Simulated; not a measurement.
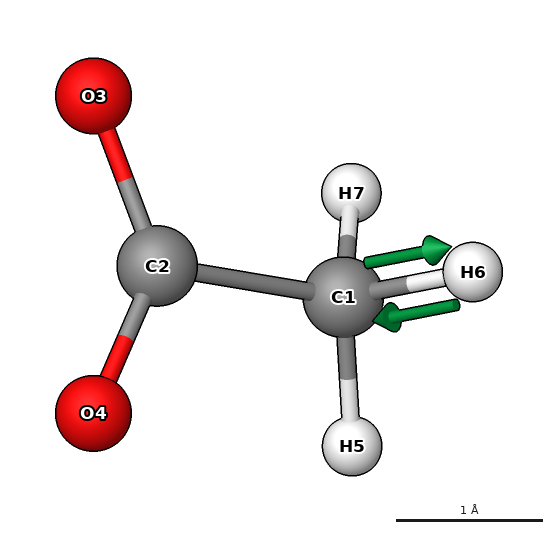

Arrows show the forces on the atoms, 1 Å of arrow for 1 eV/Å; forces under a tenth of the largest aren't drawn. State: charge −1, singlet. Level of theory: PBE0-D4/def2-TZVPD.

Question: Which bond do the forces act along most?

Answer: C1–H6, now 1.121 Å: the forces pull its atoms together, so a first step downhill shortens it.

List the force components in the frame of the picture (x right, y up, z towards the viewer), in eV/Å.

```tsv
atom	Fx	Fy	Fz
C1	0.59	0.11	0.43
C2	0.00	0.00	0.00
O3	0.00	0.00	0.00
O4	0.00	0.00	0.00
H5	0.00	0.00	0.00
H6	−0.59	−0.11	−0.43
H7	0.00	0.00	0.00
```

The run behind this (7 atoms in its input) took 2.7 min of wall time on 2 threads (processor not recorded). The program was a development build.
